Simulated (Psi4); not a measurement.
**Energy and gradient calculation of CH$_{4}$FSi (charge −1) (part 1 of 2)**

CH$_{4}$FSi, charge −1, multiplicity 3, computed with HSE06/def2-SVPD, UKS (Psi4 1.11).

The geometry is that of the parent species in another charge or spin state. The geometry comes from this level: GFN2-xTB.

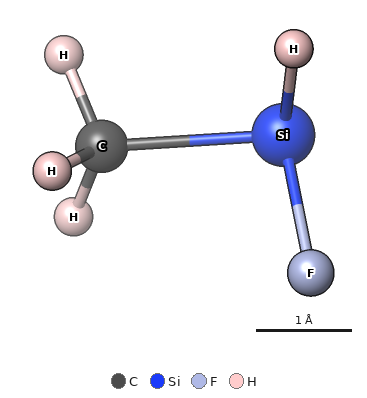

Fig. 1: The input geometry (ball-and-stick view, seen at a tilt). Bond lengths as drawn: C–H 1.09 to 1.10 Å, C–Si 1.92 Å, F–Si 1.73 Å and H–Si 1.52 Å.

**The input (ch4fsi.json)**
```
{
 "schema_name": "qcschema_input",
 "schema_version": 1,
 "molecule": {
  "schema_name": "qcschema_molecule",
  "schema_version": 2,
  "symbols": ["C", "Si", "F", "H", "H", "H", "H"],
  "geometry": [-1.16974047, 0.70821266, -0.55206459, 1.88141133, -1.25632772, -0.56929889, 1.17004283, -3.29528552, 1.87411699, -2.73783521, -0.33782634, -1.40527594, -0.89455855, 2.40633945, -1.70453296, -1.80723958, 1.3323514, 1.32116423, 3.55791966, 0.44253606, 1.03589117],
  "molecular_charge": -1,
  "molecular_multiplicity": 3,
  "fix_symmetry": "c1"
 },
 "driver": "gradient",
 "model": {
  "method": "hse06",
  "basis": "def2-SVPD"
 },
 "keywords": {
  "reference": "uks",
  "puream": true,
  "e_convergence": 1e-09,
  "d_convergence": 1e-08,
  "scf_type": "pk",
  "dft_radial_points": 99,
  "dft_spherical_points": 590,
  "maxiter": 200,
  "scf_properties": ["DIPOLE", "LOWDIN_CHARGES", "QUADRUPOLE"]
 }
}
```

Machine: 1 thread of Intel Xeon (Granite Rapids), 64 GiB of memory available, shared host.

Run as:
```bash
psi4 --qcschema ch4fsi.json -n 1 --memory 1600MB
```

**Output**
```
Psi4 1.11 release

gradient() will perform analytic gradient computation.

   => Loading Basis Set <=

    Name: DEF2-SVPD
    Role: ORBITAL
    Keyword: BASIS

         ---------------------------------------------------------
                                   SCF
                              UKS Reference
                        1 Threads,   1525 MiB Core
         ---------------------------------------------------------

  ==> Geometry <==

    Molecular point group: c1
    Full point group: C1

    Geometry (in Bohr), charge = -1, multiplicity = 3:

       Center              X                  Y                   Z               Mass
    ------------   -----------------  -----------------  -----------------  -----------------
         C           -2.105066297379     2.063329164139    -0.747196087461    12.000000000000
         SI           0.946085502621     0.098788784139    -0.764430387461    27.976926534650
         F            0.234717002621    -1.940169015861     1.678985492539    18.998403162730
         H           -3.673161037379     1.017290164139    -1.600407437461     1.007825032230
         H           -1.829884377379     3.761455954139    -1.899664457461     1.007825032230
         H           -2.742565407379     2.687467904139     1.126032732539     1.007825032230
         H            2.622593832621     1.797652564139     0.840759672539     1.007825032230

  Running in c1 symmetry.

  Rotational constants: A =      0.60023  B =      0.23415  C =      0.18179 [cm^-1]
  Rotational constants: A =  17994.33877  B =   7019.56252  C =   5449.85077 [MHz]
  Nuclear repulsion =  103.448327198447288

  Charge       = -1
  Multiplicity = 3
  Electrons    = 34
  Nalpha       = 18
  Nbeta        = 16

  ==> Algorithm <==

  SCF Algorithm Type is PK.
  DIIS enabled.
  MOM disabled.
  Fractional occupation disabled.
  Guess Type is SAD.
  Energy threshold   = 1.00e-09
  Density threshold  = 1.00e-08
  Integral threshold = 1.00e-12

  ==> Primary Basis <==

  Basis Set: DEF2-SVPD
    Blend: DEF2-SVPD
    Number of shells: 43
    Number of basis functions: 99
    Number of Cartesian functions: 105
    Spherical Harmonics?: true
    Max angular momentum: 2

  ==> DFT Potential <==

   => LibXC <=

    Version 7.1.2

   => Composite Functional: HSE06 <=

    HSE06 Hyb-GGA Exchange-Correlation Functional

    Deriv               =              1
    GGA                 =           TRUE
    Meta                =          FALSE

    Exchange Hybrid     =           TRUE
    MP2 Hybrid          =          FALSE

   => Exchange Functionals <=

    1.0000   short-range part of the PBE (default w=0 gives PBEh) [omega = 0.1100]
    -0.2500   short-range part of the PBE (default w=0 gives PBEh) [omega = 0.1100]

   => Exact (HF) Exchange <=

    -0.2500            HF,LR [omega = 0.1100]
    0.2500               HF

   => Correlation Functionals <=

    1.0000   Perdew, Burke & Ernzerhof

   => LibXC Density Thresholds  <==

    XC_HYB_GGA_XC_HSE06:  1.00E-15

   => Molecular Quadrature <=

    Radial Scheme          =       TREUTLER
    Pruning Scheme         =           NONE
    Nuclear Scheme         =       TREUTLER

    Blocking Scheme        =         OCTREE
    BS radius alpha        =              1
    Pruning alpha          =              1
    Radial Points          =             99
    Spherical Points       =            590
    Total Points           =         392403
    Total Blocks           =           2805
    Max Points             =            256
    Max Functions          =             99
    Weights Tolerance      =       1.00E-15

  ==> Integral Setup <==

  Using in-core PK algorithm.
   Calculation information:
      Number of atoms:                   7
      Number of AO shells:              43
      Number of primitives:             73
      Number of atomic orbitals:       105
      Number of basis functions:        99

      Integral cutoff                 1.00e-12
      Number of threads:                 1

  Performing in-core PK
  Using 36761175 doubles for integral storage.
  We computed 440646 shell quartets total.
  Whereas there are 447931 unique shell quartets.

  Computing range-separated integrals for PK
  We computed 440646 wK shell quartets total.
  Whereas there are 447931 wK unique shell quartets.

  ==> DiskJK: Disk-Based J/K Matrices <==

    J tasked:                  Yes
    K tasked:                  Yes
    wK tasked:                 Yes
    Omega:               1.100E-01
    Memory [MiB]:              732
    Schwarz Cutoff:          1E-12

  Cached 33.3% of DFT collocation blocks in 0.329 [GiB].

  Minimum eigenvalue in the overlap matrix is 4.1637049839E-04.
  Reciprocal condition number of the overlap matrix is 5.0478110097E-05.
    Using symmetric orthogonalization.

  ==> Pre-Iterations <==

  SCF Guess: Superposition of Atomic Densities via on-the-fly atomic UHF (no occupation information).

   -------------------------
    Irrep   Nso     Nmo
   -------------------------
     A         99      99
   -------------------------
    Total      99      99
   -------------------------

  ==> Iterations <==

                        Total Energy        Delta E     RMS |[F,P]|

   @UKS iter SAD:  -428.80640414597428   -4.28806e+02   0.00000e+00
   @UKS iter   1:  -429.01793564427800   -2.11531e-01   8.06539e-03 ADIIS/DIIS
   @UKS iter   2:  -428.46103565019860    5.56900e-01   1.32223e-02 ADIIS/DIIS
   @UKS iter   3:  -429.35185740979955   -8.90822e-01   1.74219e-03 ADIIS/DIIS
   @UKS iter   4:  -429.35892306171695   -7.06565e-03   1.17314e-03 ADIIS/DIIS
   @UKS iter   5:  -429.36476903190476   -5.84597e-03   1.26316e-04 ADIIS/DIIS
   @UKS iter   6:  -429.36494766494326   -1.78633e-04   4.76174e-05 DIIS
   @UKS iter   7:  -429.36499765076809   -4.99858e-05   1.71217e-05 DIIS
   @UKS iter   8:  -429.36503194987563   -3.42991e-05   1.61050e-05 DIIS
   @UKS iter   9:  -429.36506273082693   -3.07810e-05   9.38767e-06 DIIS
   @UKS iter  10:  -429.36508154034880   -1.88095e-05   6.07463e-06 DIIS
   @UKS iter  11:  -429.36508517579057   -3.63544e-06   2.20207e-06 DIIS
   @UKS iter  12:  -429.36508549700062   -3.21210e-07   5.88297e-07 DIIS
   @UKS iter  13:  -429.36508551293736   -1.59367e-08   3.24228e-07 DIIS
   @UKS iter  14:  -429.36508551198170    9.55652e-10   8.52264e-08 DIIS
   @UKS iter  15:  -429.36508551684926   -4.86756e-09   4.21844e-08 DIIS
   @UKS iter  16:  -429.36508551687592   -2.66596e-11   1.32978e-08 DIIS
   @UKS iter  17:  -429.36508551688041   -4.49063e-12   5.16726e-09 DIIS
  Energy and wave function converged.

  ==> Post-Iterations <==

   Electrons on quadrature grid:
      Nalpha   =   18.0000004811 ; deviation = 4.811e-07
      Nbeta    =   16.0000002694 ; deviation = 2.694e-07
      Ntotal   =   34.0000007505 ; deviation = 7.505e-07

   @Spin Contamination Metric:   2.274843589E-03
   @S^2 Expected:                2.000000000E+00
   @S^2 Observed:                2.002274844E+00
   @S   Expected:                1.000000000E+00
   @S   Observed:                1.000000000E+00

    Orbital Energies [Eh]
    ---------------------

    Alpha Occupied:

       1A    -66.072570     2A    -24.525033     3A    -10.031092
       4A     -5.143555     5A     -3.483762     6A     -3.481290
       7A     -3.479180     8A     -0.935700     9A     -0.517671
      10A     -0.323912    11A     -0.238449    12A     -0.232836
      13A     -0.217224    14A     -0.205855    15A     -0.190663
      16A     -0.113710    17A     -0.043353    18A      0.126357

    Alpha Virtual:

      19A      0.153631    20A      0.177928    21A      0.206426
      22A      0.236814    23A      0.243164    24A      0.247458
      25A      0.261499    26A      0.268482    27A      0.295999
      28A      0.303469    29A      0.314632    30A      0.323007
      31A      0.346991    32A      0.356799    33A      0.371701
      34A      0.384580    35A      0.402237    36A      0.409366
      37A      0.449117    38A      0.456707    39A      0.476302
      40A      0.485800    41A      0.495358    42A      0.500384
      43A      0.505712    44A      0.516618    45A      0.547456
      46A      0.561638    47A      0.572440    48A      0.585482
      49A      0.599108    50A      0.617859    51A      0.624850
      52A      0.651651    53A      0.744600    54A      0.798194
      55A      0.803391    56A      0.813767    57A      0.826923
      58A      0.852356    59A      0.933491    60A      0.945352
      61A      0.954856    62A      1.005222    63A      1.020101
      64A      1.049043    65A      1.079515    66A      1.083937
      67A      1.111874    68A      1.150020    69A      1.172255
      70A      1.209457    71A      1.256424    72A      1.287660
      73A      1.317783    74A      1.659784    75A      1.687824
      76A      1.742372    77A      1.808032    78A      1.841256
      79A      1.932980    80A      1.937889    81A      1.982170
      82A      2.054491    83A      2.070761    84A      2.153739
      85A      2.182459    86A      2.187297    87A      2.311582
      88A      2.354164    89A      2.532445    90A      2.677418
      91A      2.685673    92A      2.943587    93A      3.239645
      94A      3.255827    95A      3.564594    96A      3.570637
      97A      3.592454    98A      3.638054    99A      3.682091

    Beta Occupied:

       1A    -66.068230     2A    -24.520600     3A    -10.029039
       4A     -5.137160     5A     -3.475718     6A     -3.474456
       7A     -3.472790     8A     -0.925817     9A     -0.511397
      10A     -0.303077    11A     -0.230361    12A     -0.223854
      13A     -0.201322    14A     -0.198783    15A     -0.175899
      16A     -0.101929

    Beta Virtual:
```

Cost: the Psi4 run behind this (7 atoms in its input) took 61 s of wall time on one thread of Intel Xeon 6975P-C (Granite Rapids). The machine was shared, so the time is rough.
